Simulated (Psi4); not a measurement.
# CH3In (SMILES C[In]): a chain of runs

Wanted: a series of 17 runs (MP2/def2-SVP, UMP2/def2-SVP) of CH3In and its partners. 

Program for the calculation: Psi4 1.11.

### Step 1. The molecule

CH3In: 5 atoms, total charge 0, spin state singlet. As SMILES, `C[In]`. The coordinates come from a PBE0-D4/def2-TZVP relaxation.

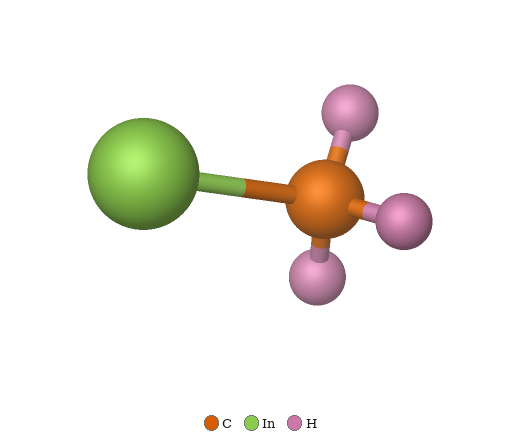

The structure, seen from a chosen angle (carbon orange, indium green, hydrogen pink).

### Step 2. A single-point energy at MP2/def2-SVP (density fitting, core potential, density fitting for correlation) (run 1)

ch3in.xyz

```xyz
5
CH3In
C     -0.182770     0.073150    -0.070580
In     1.772750    -0.709460     0.684610
H     -0.972960    -0.040920     0.680150
H     -0.502560    -0.460530    -0.972760
H     -0.114460     1.137770    -0.321410
```

job.py

```python
import psi4

psi4.set_memory('1600 MB')
psi4.set_num_threads(1)
psi4.set_output_file('run.log', False)

with open('ch3in.xyz') as f:
    atoms = ''.join(f.readlines()[2:])
mol = psi4.geometry('0 1\n' + atoms + 'symmetry c1')

psi4.set_options(dict(num_frozen_docc=5))

e_tot = psi4.energy("mp2/def2-SVP")
print('E =', round(e_tot, 9))
```

Started as:

```bash
$ python job.py
```

run.log, cut to the lines that bear on the results:

```text
[...]
    !!!  WARNING: ECP capability is in beta. Please check occupations closely.  !!!
[...]
  Running in c1 symmetry.
[...]
  Nuclear repulsion =   51.184425989980873
[...]
  Multiplicity = 1
[...]
  Nalpha       = 15
  Nbeta        = 15
[...]
    Number of basis functions: 55
[...]
   @DF-RHF iter   1:  -228.66569837949731   -1.39703e+00   7.98762e-03 ADIIS/DIIS
[...]
   @DF-RHF iter  11:  -228.78233064649504   -3.01270e-11   6.72865e-09 DIIS
[...]
    Orbital Energies [Eh]
    ---------------------
    Doubly Occupied:
       1A    -11.187351     2A     -5.361607     3A     -3.618332
       4A     -3.618332     5A     -3.607962     6A     -1.006354
       7A     -1.006354     8A     -1.000400     9A     -0.995058
      10A     -0.995058    11A     -0.878554    12A     -0.520683
      13A     -0.520682    14A     -0.449627    15A     -0.267631
[...]
  @DF-RHF Final Energy:  -228.78233064649504
   => Energetics <=
    Nuclear Repulsion Energy =             51.1844259899808733
    One-Electron Energy =                -489.8655431686131010
    Two-Electron Energy =                 209.8987865321371942
    Total Energy =                       -228.7823306464950406
[...]
 Multipole Moments:
 ------------------------------------------------------------------------------------
     Multipole            Electronic (a.u.)      Nuclear  (a.u.)        Total (a.u.)
 ------------------------------------------------------------------------------------
 L = 1.  Multiply by 2.5417464519 to convert [e a0] to [Debye]
 Dipole X            :         21.8515059          -21.9500307           -0.0985248
 Dipole Y            :         -8.7450744            8.7845070            0.0394326
 Dipole Z            :          8.4387011           -8.4767504           -0.0380494
 Magnitude           :                                                    0.1127378
[...]
```

The script printed:

```text
E = -229.000192709
```

Run time: 1.6 s. Hardware: 1 thread of Intel Xeon 6975P-C (Granite Rapids), shared host; peak memory 0.19 GiB.

### Step 3. The distorted shape: a single-point energy at MP2/def2-SVP (density fitting, core potential, density fitting for correlation) (run 2)

job.in

```
memory 1600 mb

molecule {
  0 1
  C      0.110522    -0.044227     0.042685
  In     1.772750    -0.709460     0.684610
  H     -0.679668    -0.158297     0.793415
  H     -0.209268    -0.577907    -0.859495
  H      0.178832     1.020393    -0.208145
  units angstrom
  symmetry c1
}

set globals {
  basis def2-SVP
  num_frozen_docc 5
}

result = energy('mp2')
print_variables()
```

Started as:

```bash
$ psi4 job.in job.out -n 1
```

job.out, cut to the lines that bear on the results:

```text
[...]
    !!!  WARNING: ECP capability is in beta. Please check occupations closely.  !!!
[...]
  Running in c1 symmetry.
[...]
  Nuclear repulsion =   57.895697463858603
[...]
  Multiplicity = 1
[...]
  Nalpha       = 15
  Nbeta        = 15
[...]
    Number of basis functions: 55
[...]
   @DF-RHF iter   1:  -228.62494369358416   -1.12061e+00   8.36148e-03 ADIIS/DIIS
[...]
   @DF-RHF iter  11:  -228.74369706436997   -6.82121e-12   6.44694e-09 DIIS
[...]
    Orbital Energies [Eh]
    ---------------------
    Doubly Occupied:
       1A    -11.191662     2A     -5.353624     3A     -3.609976
       4A     -3.609976     5A     -3.602102     6A     -1.024242
       7A     -0.998495     8A     -0.998495     9A     -0.990944
      10A     -0.990944    11A     -0.897897    12A     -0.549134
      13A     -0.549133    14A     -0.482948    15A     -0.255328
[...]
  @DF-RHF Final Energy:  -228.74369706436997
   => Energetics <=
    Nuclear Repulsion Energy =             57.8956974638586033
    One-Electron Energy =                -503.0689937200793338
    Two-Electron Energy =                 216.4295991918507696
    Total Energy =                       -228.7436970643699681
[...]
 Multipole Moments:
 ------------------------------------------------------------------------------------
     Multipole            Electronic (a.u.)      Nuclear  (a.u.)        Total (a.u.)
 ------------------------------------------------------------------------------------
 L = 1.  Multiply by 2.5417464519 to convert [e a0] to [Debye]
 Dipole X            :         18.1956314          -18.8844621           -0.6888306
 Dipole Y            :         -7.2819734            7.5576503            0.2756769
 Dipole Z            :          7.0268578           -7.2928735           -0.2660157
 Magnitude           :                                                    0.7881940
[...]
```

Wall time 1.6 s (1 thread of Intel Xeon 6975P-C (Granite Rapids), shared host); peak memory 0.19 GiB.

Runs 3 to 9 aren't shown in full; the table further down has their settings and results.

### Step 4. The distorted shape: the energy at MP2/def2-SVP (density fitting, core potential, density fitting for correlation) (run 10)

job.in

```
memory 1.6 GB

molecule m {
  0 1
  C     -2.529379     1.012276    -0.976802
  In     1.772750    -0.709460     0.684610
  H     -3.319569     0.898206    -0.226072
  H     -2.849169     0.478596    -1.878982
  H     -2.461069     2.076896    -1.227632
  units angstrom
  symmetry c1
}

set basis def2-SVP
set num_frozen_docc 5

result, w = energy("mp2", return_wfn=True)
```

Started as:

```bash
$ psi4 -i job.in -o job.out -n 1
```

job.out, cut to the lines that bear on the results:

```text
[...]
    !!!  WARNING: ECP capability is in beta. Please check occupations closely.  !!!
[...]
  Running in c1 symmetry.
[...]
  Nuclear repulsion =   29.287876020203800
[...]
  Multiplicity = 1
[...]
  Nalpha       = 15
  Nbeta        = 15
[...]
    Number of basis functions: 55
[...]
   @DF-RHF iter   1:  -228.44985504585105   -1.52539e+00   8.84948e-03 ADIIS/DIIS
[...]
   @DF-RHF iter  14:  -228.63092266459506   -5.34328e-12   3.94360e-09 DIIS
[...]
    Orbital Energies [Eh]
    ---------------------
    Doubly Occupied:
       1A    -11.156420     2A     -5.449658     3A     -3.703534
       4A     -3.703534     5A     -3.699602     6A     -1.088901
       7A     -1.088901     8A     -1.084473     9A     -1.084473
      10A     -1.082986    11A     -0.808279    12A     -0.458229
      13A     -0.458228    14A     -0.452053    15A     -0.173277
[...]
  @DF-RHF Final Energy:  -228.63092266459506
   => Energetics <=
    Nuclear Repulsion Energy =             29.2878760202038002
    One-Electron Energy =                -444.8525046114277757
    Two-Electron Energy =                 186.9337059266289316
    Total Energy =                       -228.6309226645950616
[...]
 Multipole Moments:
 ------------------------------------------------------------------------------------
     Multipole            Electronic (a.u.)      Nuclear  (a.u.)        Total (a.u.)
 ------------------------------------------------------------------------------------
 L = 1.  Multiply by 2.5417464519 to convert [e a0] to [Debye]
 Dipole X            :         49.4695085          -46.4774333            2.9920753
 Dipole Y            :        -19.7979552           18.6005102           -1.1974450
 Dipole Z            :         19.1043213          -17.9488320            1.1554893
 Magnitude           :                                                    3.4236741
[...]
```

Run time: 1.5 s. Hardware: 1 thread of Intel Xeon 6975P-C (Granite Rapids), shared host; peak memory 0.2 GiB.

Runs 11 to 16 aren't shown in full; the table further down has their settings and results.

(Continued in part 2 of 2.)
